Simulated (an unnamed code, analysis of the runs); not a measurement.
# Conductance against length: (CF2)2 chain with isocyanide ends, between Au (111) faces with adatoms, and longer members, part 5 of 5

Aim: the decay constant of the conductance with molecular length.

unnamed code; DFT PBE, plane waves, PAW; relaxation of a junction, electrodes held but for their tips (the session's first sound run).

So far, conductance (G₀): step 3 (transmission, 84 atoms, molecule perfluoroalkane C2, isocyanide ends, units 2) 0.00395; step 6 (the open system, 90 atoms, molecule perfluoroalkane C4, isocyanide ends, units 4) 0.00115; step 9 (transmission, 96 atoms, molecule perfluoroalkane C6, isocyanide ends, units 6) 3.3e-4.

## 10. Side by side (continued)

The runs together. The transmission by energy, zero at the Fermi level:

```
energy (eV)  perfluoroalkane C2, isocyanide ends, 2  perfluoroalkane C4, isocyanide ends, 4  perfluoroalkane C6, isocyanide ends, 6
     -0.700                                  5.9e-4                                  1.2e-4                                  2.5e-5
     -0.630                                  6.8e-4                                  1.4e-4                                  3.0e-5
     -0.525                                  8.6e-4                                  1.8e-4                                  4.0e-5
     -0.455                                 0.00105                                  2.2e-4                                  4.9e-5
     -0.385                                 0.00133                                  2.8e-4                                  6.5e-5
     -0.280                                 0.00158                                  3.9e-4                                  9.7e-5
     -0.210                                 0.00192                                  5.0e-4                                  1.3e-4
     -0.140                                 0.00240                                  6.5e-4                                  1.7e-4
     -0.035                                 0.00342                                  9.8e-4                                  2.7e-4
      0.000                                 0.00388                                 0.00113                                  3.2e-4
      0.035                                 0.00441                                 0.00131                                  3.8e-4
      0.140                                 0.00661                                 0.00205                                  6.2e-4
      0.210                                 0.00911                                 0.00291                                  9.1e-4
      0.280                                  0.0134                                 0.00432                                 0.00142
      0.385                                  0.0179                                 0.00621                                 0.00212
      0.455                                  0.0256                                 0.00915                                 0.00323
      0.525                                   0.038                                  0.0139                                 0.00508
      0.630                                  0.0714                                  0.0270                                  0.0106
      0.700                                   0.112                                  0.0435                                  0.0179
```

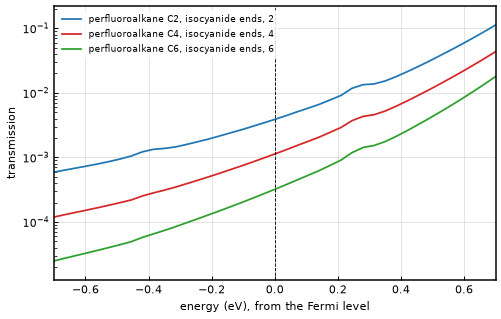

Transmission, plotted against energy.

## 11. Landauer integrals, 96 atoms

This step: Landauer integrals over the computed T(E), interpolated linearly between its energies (analysis of the runs above).

The thermopower is -34.4 μV/K. The Lorenz ratio is 1.04, where the Wiedemann-Franz law gives 1. These values rest on a semilocal level alignment and on the mesh across the current. Moving the level by up to 0.1 eV either way gives -37 to -32 μV/K.

## 12. Fit

This step: exponential fit of the conductance against length (analysis of the runs above).

A straight line through the logarithm tests for exponential decay.

Conductance at 300 K, interpolated from T(E) against repeat units:

```
repeat units (unit)  conductance at 300 K, interpolated from T(E) (G₀)
               2.00                                            0.00396
               4.00                                            0.00116
               6.00                                             3.3e-4
```

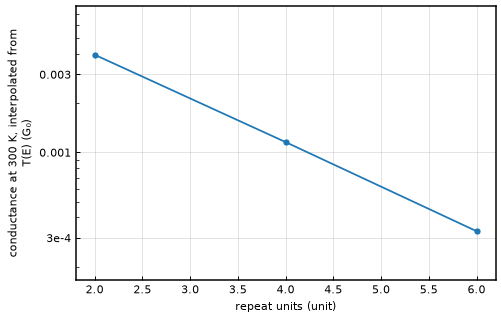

Conductance at 300 K, interpolated from T(E) against repeat units.

Least-squares line through the logarithm of the conductance at 300 K, interpolated from T(E) (ln values against repeat units). The fit:

```
  slope  intercept  r.m.s. residual  points
-0.6214     -4.285         0.006093       3
```

By hand, from the ends of the series: β = ln(0.00396 / 3.3e-4) / (6 − 2) = 0.62 a unit.

## 13. The decay a length

The same fit against the distance of the apex atoms as built gives a decay per Å, which compares across series.

The conductance at 300 K, interpolated from T(E) by distance of the apex atoms as built:

```
distance of the apex atoms as built (Å)  conductance at 300 K, interpolated from T(E) (G₀)
                                   9.92                                            0.00396
                                  12.20                                            0.00116
                                  14.58                                             3.3e-4
```

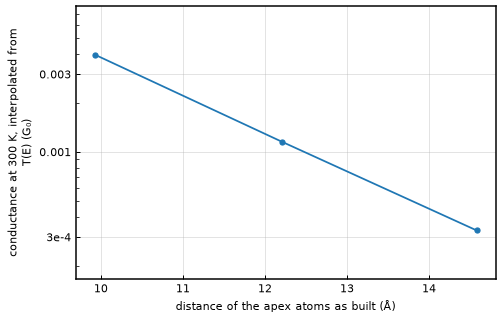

Conductance at 300 K, interpolated from T(E) against distance of the apex atoms as built.

Least-squares line through the logarithm of the conductance at 300 K, interpolated from T(E) (ln values against distance of the apex atoms as built). The fit:

```
 slope  intercept  r.m.s. residual  points
-0.534    -0.2372         0.006243       3
```

The line has a slope of -0.534 per Å in ln G, and the 3 points scatter about it by 0.0062.

## 14. Thermopower against length

This step: linear fit of the thermopower against length (analysis of the runs above).

In tunnelling off resonance the thermopower changes about linearly with length; a straight line tests that.

Table of thermopower at 300 K by repeat units:

```
repeat units (unit)  thermopower at 300 K (μV/K)
               2.00                        -27.2
               4.00                        -30.9
               6.00                        -34.4
```

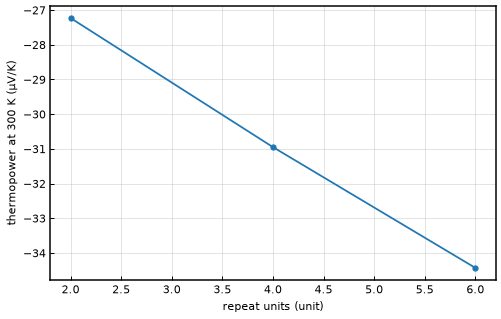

Thermopower at 300 K against repeat units.

Least-squares line through the thermopower at 300 K (values against repeat units). The fit:

```
slope  intercept  r.m.s. residual  points
 -1.8     -23.68          0.05544       3
```

The line has a slope of -1.80 μV/K a repeat unit, and the 3 points scatter about it by 0.055 μV/K.

## 15. Outcome

| Quantity | Value |
| --- | --- |
| conductance, (CF2)2 chain with isocyanide ends | 0.00395 G₀ |
| thermopower, (CF2)2 chain with isocyanide ends | -27.2 μV/K |
| conductance, (CF2)4 chain with isocyanide ends | 0.00115 G₀ (one error term of 223 %, so a rough value at best) |
| thermopower, (CF2)4 chain with isocyanide ends | -31.0 μV/K (rough, as the conductance is) |
| conductance, (CF2)6 chain with isocyanide ends | 3.3e-4 G₀ (one error term of 230 %, so a rough value at best) |
| thermopower, (CF2)6 chain with isocyanide ends | -34.4 μV/K (rough, as the conductance is) |
| decay constant a repeat unit | 0.62 |
| decay constant a length | 0.534 per Å |

The fitted decay constant is 0.62 a repeat unit, or 0.53 per Å. The conductance falls off about exponentially with length, as tunnelling does. Semilocal functionals put a molecule's frontier levels too near the Fermi level, so conductances off resonance usually come out too high. The mesh of 4 × 4 points across the current is coarse: where the lead's channel count steps, T(E) can show bumps that belong to the mesh. Transport is coherent and elastic here: the atoms are frozen, so scattering by vibrations plays no part. Spin-orbit coupling is left out, which matters for the bands of heavy atoms. One term of the program's error estimate for a conductance, of a junction or of the perfect wire, reaches 230 % in this session.

Measured cost of this study's runs, whether or not they are used above (unnamed code, SCF, transmission and DOS, PBE, k-mesh 4×4×1, cutoff 420 eV), all on 1 × NVIDIA GB200 (shared by up to 2 runs) with 16 threads of Arm Neoverse V2, shared host:

| formula | atoms | wall time |
| --- | --- | --- |
| Au37C2NF2 | 84 | 3.2 min |
| Au37C3NF4 | 90 | 4.2 min |
| Au37C4NF6 | 96 | 3.6 min |

[Logs are printed without paths, hosts, clocks, repeated set-up lines and the standing remarks that a program may print on its own settings, such as how far it seeks lower states.]

[Hosts, paths, dates, database ids (printed as entryN), source tags and the programs' standing remarks are cut or masked in the printed files.]
